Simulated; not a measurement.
# In2SbAs: how the settings move a single-point run

Aim: see which settings change the result for In2SbAs, by how much, and at what cost. The cell is built on a prototype (ordering on wurtzite) and needn't be the phase found in nature.

Method: reference: DFT, PBE, plane waves, PAW.

1 further run of the same task is left out (it didn't finish).

### Step 1. Starting point

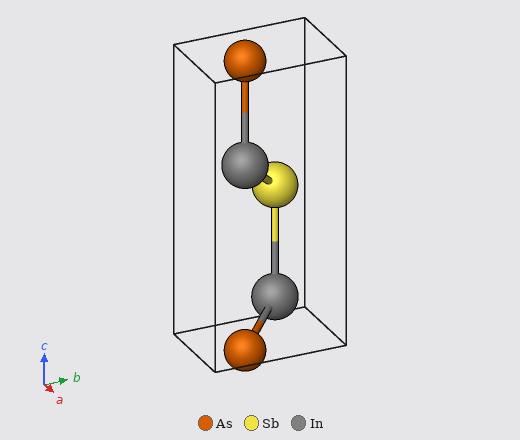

The starting structure, seen slightly off an axis (arsenic orange, antimony yellow, indium grey). Atoms on the faces are drawn again on the opposite ones.

Coordinates:

```cif
data_structure
_symmetry_space_group_name_H-M 'P3m1'
_symmetry_Int_Tables_number 156
_cell_length_a 4.4702
_cell_length_b 4.4702
_cell_length_c 7.3600
_cell_angle_alpha 90.000
_cell_angle_beta 90.000
_cell_angle_gamma 120.000
_cell_volume 127.37
loop_
_atom_site_label
_atom_site_type_symbol
_atom_site_symmetry_multiplicity
_atom_site_Wyckoff_symbol
_atom_site_fract_x
_atom_site_fract_y
_atom_site_fract_z
_atom_site_occupancy
As1 As 1 c 0.66667 0.33333 0.00088 1
Sb1 Sb 1 b 0.33333 0.66667 0.49751 1
In1 In 1 c 0.66667 0.33333 0.64038 1
In2 In 1 b 0.33333 0.66667 0.11123 1
```

### Step 2. The reference run

Input file input.yaml:

```yaml
crystal:
  lattice:
    - [4.4701911396, 0.0, 0.0]
    - [-2.2350955698, 3.8712990867, 0.0]
    - [0.0, 0.0, 7.3600104585]
  atoms:
    - { symbol: As, position: [0.6666666667, 0.3333333333, 0.0008839945] }
    - { symbol: Sb, position: [0.3333333333, 0.6666666667, 0.4975098338] }
    - { symbol: In, position: [0.6666666667, 0.3333333333, 0.6403791116] }
    - { symbol: In, position: [0.3333333333, 0.6666666667, 0.1112270602] }
kpoints:
  mp_grid: { grid: [6, 6, 2] }
hamiltonian:
  xc: pbe
scf:
  occupations: { method: fermi_dirac, width: 0.02 }
  n_extra_bands: 5
output:
  forces: true
  stress: true
  eigenvalues: true
  write_density: true
  write_potential: true
  elf: true
  volumetric_format: npy
```

On the command line:

```console
dft run input.yaml --threads 4 --pin off --max-ram 3686MiB --backend cpu --events-out ev --progress --plain --runs-dir out
```

The main lines of its log:

```text
[...]
Basis set: ecut = 420 eV, 2539 PW (Γ), exchange–correlation on 60×60×100 points (8 copies of the dense FFT grid, shifted against one another)
[...]
k-points: 14 of 72 (time reversal used)
[...]
SCF iter   1: F=—  HF=-22536.909647 eV  |F-HF|=—  |Δ(HF+E_count)|=         —  Δρ=2.15e-3  dr2=1.70e-2  ethr=1.77e-3  ⟨swp⟩=7.4  Hψ=1998  notcnv=0
preconditioner: auto → LDOS  [metal: Δε(μ)=0.000 eV  Ē_g=13.201 eV  σ=0.020 eV  W_gap=0.00  n_scr=34 (ndim 8)  ℏωp=19.7 eV  f_vac=0.108  D(μ)=0.69/eV (n_scr^D=2)  β→1.0]
SCF iter   2: F=—  HF=-22536.906426 eV  |F-HF|=—  |Δ(HF+E_count)|=   3.22e-3  Δρ=2.15e-3  dr2=1.39e-2  ethr=3.04e-5  ⟨swp⟩=3.0  Hψ=941  notcnv=0  defer=12
[...]
SCF iter   6: F=—  HF=-22536.901970 eV  |F-HF|=—  |Δ(HF+E_count)|=   2.20e-6  Δρ=1.48e-5  dr2=2.82e-7  ethr=3.00e-9  ⟨swp⟩=2.0  Hψ=843  notcnv=0  defer=12
SCF iter   7: F=-22536.901971 eV  HF=-22536.901971 eV  |F-HF|=1.47e-8  |Δ(HF+E_count)|=   2.99e-7  Δρ=3.39e-6  dr2=1.42e-8  ethr=1.79e-10  ⟨swp⟩=13.4  Hψ=3762  notcnv=0
[...]
SCF converged after 7 iterations
Free energy (F): -22536.901971 eV
[...]
E sigma→0 (E₀):  -22536.901585 eV
[...]
Fermi energy:    7.389345 eV
[...]
  P = ⅓ Tr σ = 1.6561 GPa (16.561 kbar)
[...]
```

It took 4.2 s on 4 threads of Arm Neoverse N1, shared host; peak memory 0.51 GiB.

### Step 3. Changing settings: occupations.method gaussian, occupations.width 0.001

input.yaml, as its differences from that of step 2:

```diff
@@ -15,3 +15,3 @@
 scf:
-  occupations: { method: fermi_dirac, width: 0.02 }
+  occupations: { method: gaussian, width: 0.001 }
   n_extra_bands: 5
@@ -21,5 +21 @@
   eigenvalues: true
-  write_density: true
-  write_potential: true
-  elf: true
-  volumetric_format: npy
```

On the command line:

```console
dft run input.yaml --threads 4 --pin off --max-ram 3686MiB --backend cpu --events-out ev --progress --plain --runs-dir out
```

What it wrote, shortened:

```text
Warning: RAYON_NUM_THREADS=4 ignored (pool sized by the plan → 4); use --threads N
scf.n_extra_bands = 5 over 28 filled bands (N_el = 56.0): the run solves 33 bands
[...]
Pseudopotentials: kind: paw
Pseudopotential: As, paw, valence charge 15, recommended cutoff 420 eV (normal), As.paw
Pseudopotential: Sb, paw, valence charge 15, recommended cutoff 420 eV (normal), Sb.paw
Pseudopotential: In, paw, valence charge 13, recommended cutoff 420 eV (normal), In.paw
Functional definition: PBE
[...]
Crystal: 4 atoms, lattice volume = 127.368 Å³
Basis set: ecut = 420 eV, 2539 PW (Γ), exchange–correlation on 60×60×100 points (8 copies of the dense FFT grid, shifted against one another)
Bands: 33, of which v1, the nominal top of the filled ones, is band 28 counted from 1 (27 counted from 0)
Symmetry: 6 space group operations
Space group: P3m1 (ITA 156), of the structure as read, at distance tolerance 5.0e-5 Å
k-points: 14 of 72 (time reversal used)
[...]
SCF iter   1: F=—  HF=-22536.908892 eV  |F-HF|=—  |Δ(HF+E_count)|=         —  Δρ=2.15e-3  dr2=1.70e-2  ethr=1.77e-3  ⟨swp⟩=7.4  Hψ=1999  notcnv=0
[...]
SCF iter  14: F=-22536.901216 eV  HF=-22536.901216 eV  |F-HF|=2.12e-8  |Δ(HF+E_count)|=   1.97e-7  Δρ=3.72e-6  dr2=2.40e-8  ethr=1.79e-10  ⟨swp⟩=9.4  Hψ=1984  notcnv=0
[...]
SCF converged after 14 iterations
Free energy (F): -22536.901216 eV
[...]
E sigma→0 (E₀):  -22536.901208 eV
Entropy (-TS):   -0.000016 eV (-0.004 meV/atom)
Fermi energy:    7.389290 eV
[...]
--- Forces (eV/Å), atoms counted from 1 ---
  atom   1  As     0.00000000     0.00000000     0.03771342
  atom   2  Sb     0.00000000    -0.00000000    -0.07068580
  atom   3  In     0.00000000     0.00000000     0.03465176
  atom   4  In     0.00000000    -0.00000000    -0.00167882
[...]
--- Stress (GPa, compression-positive) ---
        1.688544       0.000000       0.000000
        0.000000       1.688544      -0.000000
        0.000000      -0.000000       1.591231
  P = ⅓ Tr σ = 1.6561 GPa (16.561 kbar)
--- Band table (eV; the first three rows and the last of 14) ---
[...]
```

Run time: 4.7 s. Hardware: 4 threads of Arm Neoverse N1, shared host; peak memory 0.49 GiB.

Changing the smearing leaves the energy as it was (+0.1 meV/atom).

### Step 4. Changing settings: occupations.method methfessel_paxton, occupations.width 0.2

input.yaml, as its differences from that of step 2:

```diff
@@ -15,3 +15,3 @@
 scf:
-  occupations: { method: fermi_dirac, width: 0.02 }
+  occupations: { method: methfessel_paxton, width: 0.2 }
   n_extra_bands: 5
@@ -21,5 +21 @@
   eigenvalues: true
-  write_density: true
-  write_potential: true
-  elf: true
-  volumetric_format: npy
```

On the command line:

```console
dft run input.yaml --threads 4 --pin off --max-ram 3686MiB --backend cpu --events-out ev --progress --plain --runs-dir out
```

What it wrote, shortened:

```text
Warning: RAYON_NUM_THREADS=4 ignored (pool sized by the plan → 4); use --threads N
scf.n_extra_bands = 5 over 28 filled bands (N_el = 56.0): the run solves 33 bands
[...]
[... 5 set-up lines as earlier in the session ...]
[...]
Crystal: 4 atoms, lattice volume = 127.368 Å³
Basis set: ecut = 420 eV, 2539 PW (Γ), exchange–correlation on 60×60×100 points (8 copies of the dense FFT grid, shifted against one another)
Bands: 33, of which v1, the nominal top of the filled ones, is band 28 counted from 1 (27 counted from 0)
[... 2 set-up lines as earlier in the session ...]
[...]
Free energy (F): -22536.902233 eV
[...]
E sigma→0 (E₀):  -22536.902596 eV
Entropy (-TS):   0.001452 eV (0.363 meV/atom)
Fermi energy:    7.363807 eV
Step filling:    the computed levels leave a gap of 0.0000 eV = 0.0 smearing widths at the electron count; against every level under it full and every level over it empty, smearing changes F+E_penalty+E_count by -1.032 meV and its σ→0 estimate by -1.395 meV
[...]
--- Forces (eV/Å), atoms counted from 1 ---
  atom   1  As     0.00000000     0.00000000     0.03526814
  atom   2  Sb     0.00000000    -0.00000000    -0.07028488
  atom   3  In     0.00000000     0.00000000     0.03360749
  atom   4  In     0.00000000    -0.00000000     0.00140424
[...]
--- Stress (GPa, compression-positive) ---
        1.680021       0.000000       0.000000
        0.000000       1.680021      -0.000000
        0.000000      -0.000000       1.589616
  P = ⅓ Tr σ = 1.6499 GPa (16.499 kbar)
--- Band table (eV; the first three rows and the last of 14) ---
[...]
```

Run time: 3 s. Hardware: 4 threads of Arm Neoverse N1, shared host; peak memory 0.49 GiB.

Changing the smearing hardly moves the energy: -0.3 meV/atom.

### Step 5. Changed: occupations.method gaussian, occupations.width 0.2

input.yaml, as its differences from that of step 2:

```diff
@@ -15,3 +15,3 @@
 scf:
-  occupations: { method: fermi_dirac, width: 0.02 }
+  occupations: { method: gaussian, width: 0.2 }
   n_extra_bands: 5
@@ -21,5 +21 @@
   eigenvalues: true
-  write_density: true
-  write_potential: true
-  elf: true
-  volumetric_format: npy
```

On the command line:

```console
dft run input.yaml --threads 4 --pin off --max-ram 3686MiB --backend cpu --events-out ev --progress --plain --runs-dir out
```

What it wrote, shortened:

```text
Warning: RAYON_NUM_THREADS=4 ignored (pool sized by the plan → 4); use --threads N
scf.n_extra_bands = 5 over 28 filled bands (N_el = 56.0): the run solves 33 bands
[...]
[... 5 set-up lines as earlier in the session ...]
[...]
Crystal: 4 atoms, lattice volume = 127.368 Å³
Basis set: ecut = 420 eV, 2539 PW (Γ), exchange–correlation on 60×60×100 points (8 copies of the dense FFT grid, shifted against one another)
Bands: 33, of which v1, the nominal top of the filled ones, is band 28 counted from 1 (27 counted from 0)
[... 2 set-up lines as earlier in the session ...]
k-points: 14 of 72 (time reversal used)
[...]
SCF iter   1: F=—  HF=-22536.912154 eV  |F-HF|=—  |Δ(HF+E_count)|=         —  Δρ=2.15e-3  dr2=1.70e-2  ethr=1.77e-3  ⟨swp⟩=6.1  Hψ=1854  notcnv=0
[...]
SCF iter   8: F=-22536.904518 eV  HF=-22536.904518 eV  |F-HF|=7.31e-8  |Δ(HF+E_count)|=   5.53e-7  Δρ=4.16e-6  dr2=4.87e-8  ethr=1.79e-10  ⟨swp⟩=9.1  Hψ=2144  notcnv=0
[...]
SCF converged after 8 iterations
Free energy (F): -22536.904518 eV
[...]
E sigma→0 (E₀):  -22536.902335 eV
Entropy (-TS):   -0.004364 eV (-1.091 meV/atom)
Fermi energy:    7.396240 eV
[...]
--- Forces (eV/Å), atoms counted from 1 ---
  atom   1  As     0.00000000     0.00000000     0.04014232
  atom   2  Sb     0.00000000    -0.00000000    -0.07202214
  atom   3  In     0.00000000     0.00000000     0.03701777
  atom   4  In     0.00000000    -0.00000000    -0.00515097
[...]
--- Stress (GPa, compression-positive) ---
        1.693133       0.000000       0.000000
        0.000000       1.693133       0.000000
        0.000000      -0.000000       1.593136
  P = ⅓ Tr σ = 1.6598 GPa (16.598 kbar)
--- Band table (eV; the first three rows and the last of 14) ---
[...]
```

Wall time 3.2 s (4 threads of Arm Neoverse N1, shared host); peak memory 0.49 GiB.

Changing the smearing hardly moves the energy: -0.2 meV/atom.

### Step 6. Changed: occupations.method cold, occupations.width 0.2

input.yaml, as its differences from that of step 2:

```diff
@@ -15,3 +15,3 @@
 scf:
-  occupations: { method: fermi_dirac, width: 0.02 }
+  occupations: { method: cold, width: 0.2 }
   n_extra_bands: 5
@@ -21,5 +21 @@
   eigenvalues: true
-  write_density: true
-  write_potential: true
-  elf: true
-  volumetric_format: npy
```

On the command line:

```console
dft run input.yaml --threads 4 --pin off --max-ram 3686MiB --backend cpu --events-out ev --progress --plain --runs-dir out
```

What it wrote, shortened:

```text
Warning: RAYON_NUM_THREADS=4 ignored (pool sized by the plan → 4); use --threads N
scf.n_extra_bands = 5 over 28 filled bands (N_el = 56.0): the run solves 33 bands
[...]
[... 5 set-up lines as earlier in the session ...]
[...]
Crystal: 4 atoms, lattice volume = 127.368 Å³
Basis set: ecut = 420 eV, 2539 PW (Γ), exchange–correlation on 60×60×100 points (8 copies of the dense FFT grid, shifted against one another)
Bands: 33, of which v1, the nominal top of the filled ones, is band 28 counted from 1 (27 counted from 0)
[... 2 set-up lines as earlier in the session ...]
[...]
Free energy (F): -22536.900638 eV
[...]
E sigma→0 (E₀):  -22536.902898 eV
Entropy (-TS):   0.006780 eV (1.695 meV/atom)
Fermi energy:    7.304496 eV
Step filling:    the computed levels leave a gap of 0.0000 eV = 0.0 smearing widths at the electron count; against every level under it full and every level over it empty, smearing changes F+E_penalty+E_count by +0.565 meV and its σ→0 estimate by -1.694 meV
[...]
--- Forces (eV/Å), atoms counted from 1 ---
  atom   1  As     0.00000000     0.00000000     0.03479898
  atom   2  Sb     0.00000000    -0.00000000    -0.07530088
  atom   3  In     0.00000000     0.00000000     0.04092594
  atom   4  In     0.00000000    -0.00000000    -0.00042826
[...]
--- Stress (GPa, compression-positive) ---
        1.668583       0.000000       0.000000
        0.000000       1.668583      -0.000000
        0.000000      -0.000000       1.595517
  P = ⅓ Tr σ = 1.6442 GPa (16.442 kbar)
--- Band table (eV; the first three rows and the last of 14) ---
[...]
```

Wall time 3 s (4 threads of Arm Neoverse N1, shared host); peak memory 0.49 GiB.

Changing the smearing hardly moves the energy: -0.3 meV/atom.

### Step 7. Side by side

| run | ending | energy change | pressure (GPa) | gap (eV) | force (eV/Å) | cycles | time |
| --- | --- | --- | --- | --- | --- | --- | --- |
| reference | converged | 0 | 1.7 | 0.00 | 0.07 | 7 | 4.2 s |
| 1: occupations.method gaussian, occupations.width 0.001 | converged | +0.1 meV/atom (σ→0) | 1.7 | 0.00 | 0.07 | 14 | 4.7 s |
| 2: occupations.method methfessel_paxton, occupations.width 0.2 | converged | -0.3 meV/atom (σ→0) | 1.6 | 0.00 | 0.07 | 7 | 3 s |
| 3: occupations.method gaussian, occupations.width 0.2 | converged | -0.2 meV/atom (σ→0) | 1.7 | 0.00 | 0.07 | 8 | 3.2 s |
| 4: occupations.method cold, occupations.width 0.2 | converged | -0.3 meV/atom (σ→0) | 1.6 | 0.00 | 0.08 | 7 | 3 s |

Times don't compare one to one where runs were asked for different outputs or read a saved state (see the inputs); cycles may leave out searches for a lower state.

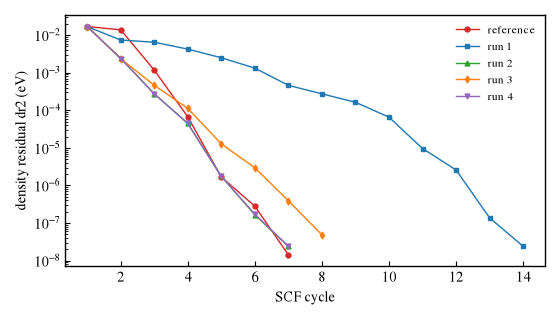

Residual by cycle in the longest SCF loop of each run; runs are numbered as in the table.

**Reading.** Of the converged runs whose energies compare with the reference's, «occupations.method cold, occupations.width 0.2» moves the energy most (-0.3 meV/atom) and «occupations.method gaussian, occupations.width 0.001» least (+0.1 meV/atom). The pressure spans 1.6 to 1.7 GPa over the reference and the converged variants. Semilocal functionals close small gaps, so the missing gap need not be the real solid's.
